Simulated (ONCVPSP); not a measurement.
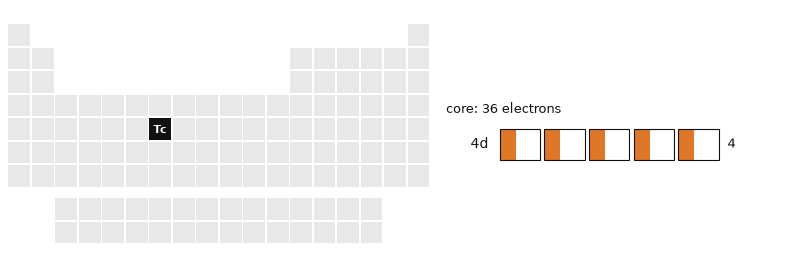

Figure 1. Left, the place of technetium in the periodic table; right, the valence shells of the reference configuration: a box for each of the 2l + 1 orbitals, shaded by the share of the shell that is filled, with the electron count at the right.

Tc: pseudopotential generation

- system: technetium (Tc, Z = 43), core [Kr], reference valence 4d4 (an ion of charge +3), valence charge 7.
- method: ONCV potential, PBEsol, scalar-relativistic, made with ONCVPSP 4.0.1

The input:
```
# ATOM AND REFERENCE CONFIGURATION
# atsym  z   nc   nv     iexc    psfile
  Tc 43.00    8    1  -116133      upf
#
#   n    l    f
    1    0    2.00
    2    0    2.00
    2    1    6.00
    3    0    2.00
    3    1    6.00
    3    2   10.00
    4    0    2.00
    4    1    6.00
    4    2    4.00
#
# PSEUDOPOTENTIAL AND OPTIMIZATION
# lmax
    3
#
#   l,   rc,      ep,       ncon, nbas, qcut
    0    1.45    0.44    4    7    3.50
    1    1.55    0.18    4    8    5.40
    2    1.65    0.00    5    9    5.60
    3    1.75    0.33    3    8    6.90
#
# LOCAL POTENTIAL
# lloc, lpopt,  rc(5),   dvloc0
    4    5    1.40    4.00
#
# VANDERBILT-KLEINMAN-BYLANDER PROJECTORs
# l, nproj, debl
    0    2    3.50
    1    1    0.70
    2    1    1.80
    3    2    0.50
#
# MODEL CORE CHARGE
# icmod, fcfact, rcfact
    1    0.30    0.00
#
# LOG DERIVATIVE ANALYSIS
# epsh1, epsh2, depsh
   -3.00    5.00    0.02
#
# OUTPUT GRID
# rlmax, drl
    6.00    0.01
#
# TEST CONFIGURATIONS
# ncnf
    4
# nvcnf
#   n    l    f
    2
    4    2    5.00
    5    0    2.00
#
    2
    4    2    5.00
    5    0    1.00
#
    1
    4    2    5.00
#
    2
    4    2    5.00
    5    1    1.00
#
```

Command:
```bash
oncvpsp.x < Tc.dat > Tc.out
```

Log (extracts):
```
ONCVPSP  (Optimized Norm-Conservinng Vanderbilt PSeudopotential)
scalar-relativistic version 4.0.1

#   n    l    f        energy (Ha)
    1    0    2.00    -7.6758333E+02
    2    0    2.00    -1.1049624E+02
    2    1    6.00    -9.9032005E+01
    3    0    2.00    -2.0173189E+01
    3    1    6.00    -1.6410610E+01
    3    2   10.00    -1.0317481E+01
    4    0    2.00    -3.8068093E+00
    4    1    6.00    -2.7680917E+00
    4    2    4.00    -1.2911236E+00

Reference configufation results
  iterations    24
  all-electron total energy (Ha)   -4.28144219D+03

Begin loop to  construct optimized pseudo wave functions
and semi-local pseudopoentials for all angular momenta

   Wellstate for l =  0  n =  7
     eigenvalue =   0.4400
     asymptotic potential =   0.9400
     half-point radius =  4.7484

   Wellstate for l =  0  n =  8
     eigenvalue =   3.9400
     asymptotic potential =   4.4400
     half-point radius =  3.1767

Calculating optimized projector #   1

 for l=   0

    Fraction of norm inside rc  0.024645
    Optimizing pswf for qcut=   3.51 a_B^-1,  ecut=   6.17 Ha

optimize: ERROR ps0norm > uunorm, code will stop
```

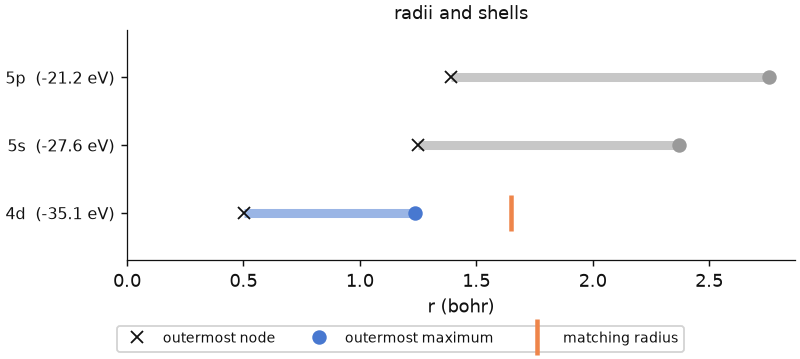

Figure 2. Outer shells of the all-electron reference atom: each bar runs from the outermost node (or the nucleus) to the outermost maximum of u(r); the tick is the radius chosen for the pseudo-wave. Shells without a tick have no pseudo-wave of their own. Levels, nodes and maxima are from ld1.x, scalar-relativistic.

- Radii against the shells: 4d: 1.65 bohr, outside the maximum.

Outcome:

- outcome: ended with an error
- hardware: 1 CPU thread, shared host

What went wrong:

The generator stopped with the message “optimize: ERROR ps0norm > uunorm, code will stop”. In words: the continuity conditions at rc already need more norm inside rc than the all-electron wave has, so norm conservation cannot be met. It was at work on the s channel when it stopped.

Run time: the ONCVPSP run behind this lasted 0.29 s of wall time on one thread (processor not recorded).
